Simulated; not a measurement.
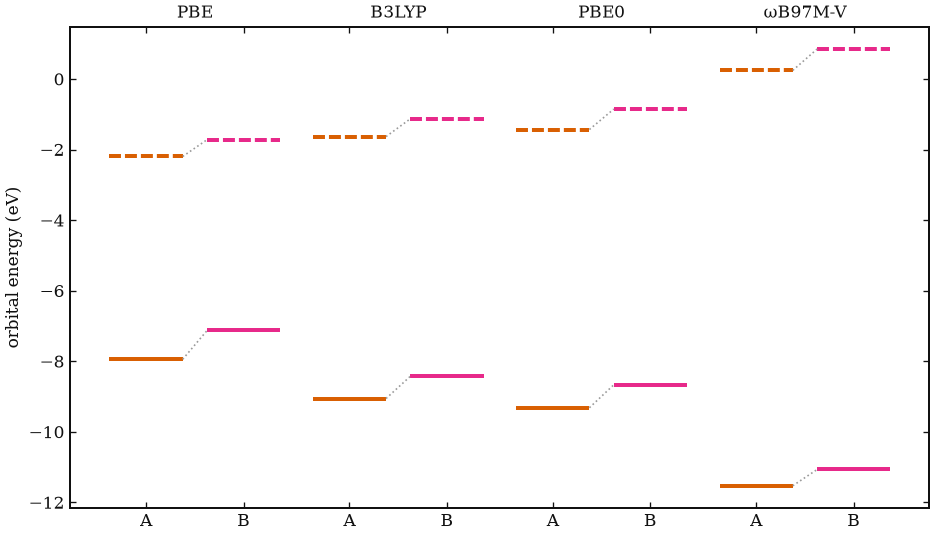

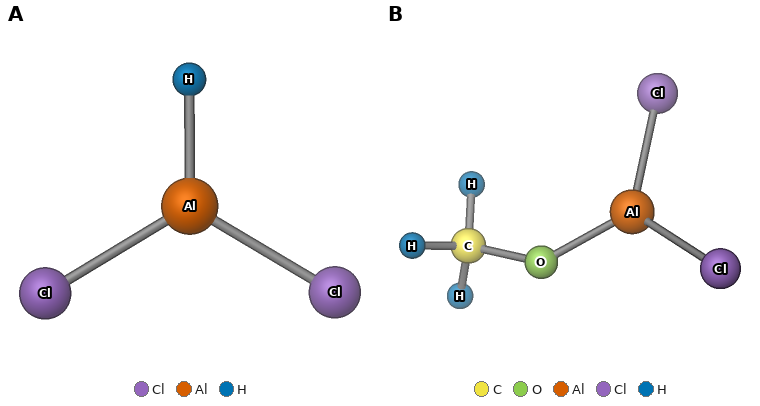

One change: A, AlHCl₂ (SMILES [Cl][AlH][Cl]), becomes B, CH₃AlCl₂O (SMILES C[O][Al]([Cl])[Cl]). H on Al is replaced by CH₃O (bound through O). HOMO (solid) and LUMO (dashed) computed in def2-TZVPP at PBE0-D4/def2-TZVP geometries, both minima by their frequencies, gas phase. Empty levels above zero depend strongly on the basis.

Q: What does the change do to HOMO and LUMO?

A: PBE: the HOMO rises by 0.82 eV, the LUMO rises by 0.48 eV, and the separation goes from 5.75 to 5.41 eV. B3LYP: the HOMO rises by 0.63 eV, the LUMO rises by 0.51 eV, and the separation goes from 7.42 to 7.30 eV. PBE0: the HOMO rises by 0.65 eV, the LUMO rises by 0.58 eV, and the separation goes from 7.89 to 7.82 eV. ωB97M-V: the HOMO rises by 0.46 eV, the LUMO rises by 0.61 eV, and the separation goes from 11.77 to 11.92 eV.

Q: Do the functionals agree on the effect?

A: They agree on the direction for both levels; the HOMO shift lies between 0.46 and 0.82 eV and the LUMO shift between 0.48 and 0.61 eV, while the separations themselves differ by up to 6.5 eV between functionals.

Note: one conformer of each flexible molecule.
